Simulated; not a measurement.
# Electron bands of puckered SnS monolayer

Puckered SnS monolayer; a = 4.381 Å and b = 4.055 Å in the plane. The bands below were taken from a PBE calculation by the program (a plane-wave cutoff of 420 eV and 10 × 12 × 1 k-points). Zero is the top of the valence band.

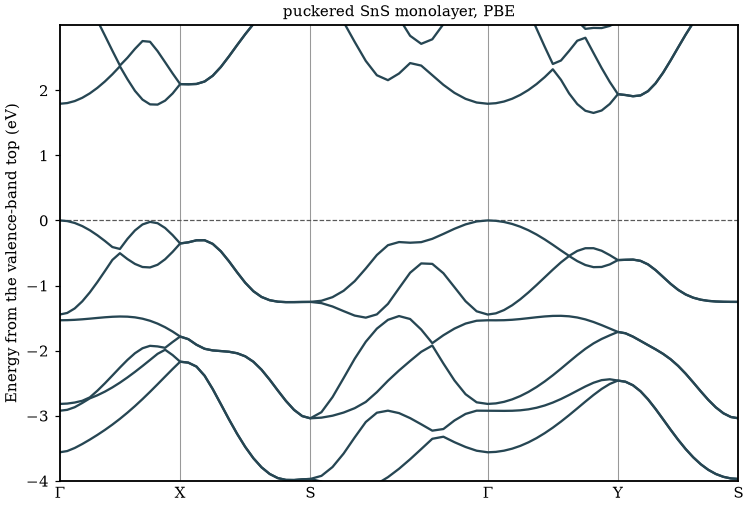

Along this path the valence-band top lies at Γ and the conduction-band bottom between Y and Γ (about 19 % of the way from Y). The gap between them is 1.65 eV and indirect; the smallest vertical gap is 1.79 eV, at Γ. Gaps from PBE tend to fall short of measured ones, often by a third or more. Spin–orbit coupling is left out.

| point | highest filled (eV) | lowest empty (eV) | difference (eV) |
| --- | --- | --- | --- |
| Γ | 0.00 | 1.79 | 1.79 |
| X | −0.35 | 2.09 | 2.45 |
| S | −1.25 | 3.56 | 4.81 |
| Y | −0.61 | 1.94 | 2.55 |

Some of these levels lie outside the frame of the plot.

Measured cost: 2.3 min on 2 threads of AMD EPYC 7R43 (Zen 3), shared host (SCF, bands and DOS, PBE-D3(BJ), SnS, 4 atoms, k-mesh 10×12×1, cutoff 420 eV).
